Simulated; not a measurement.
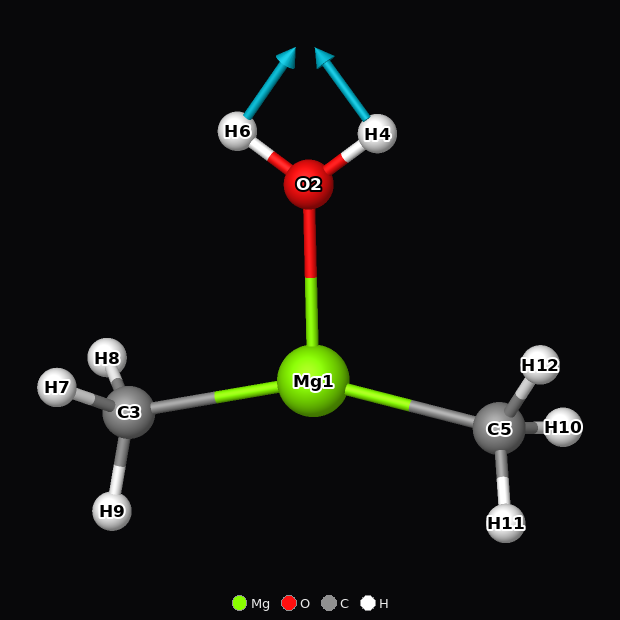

The arrows show one normal mode. Harmonic vibrations computed with RKS PBE0-D4/def2-TZVP at a stationary point of the same level.

Q: What kind of motion is it?

A: Mostly angle bending.

Q: At what wavenumber does it lie?

A: 1610 cm⁻¹; it is mode 22 of 30 counted from the lowest.

Timing: the PBE0-D4/def2-TZVP vibrational analysis behind this (12 atoms in its input) took 90 s on 4 threads (processor not recorded). The program was a development build.
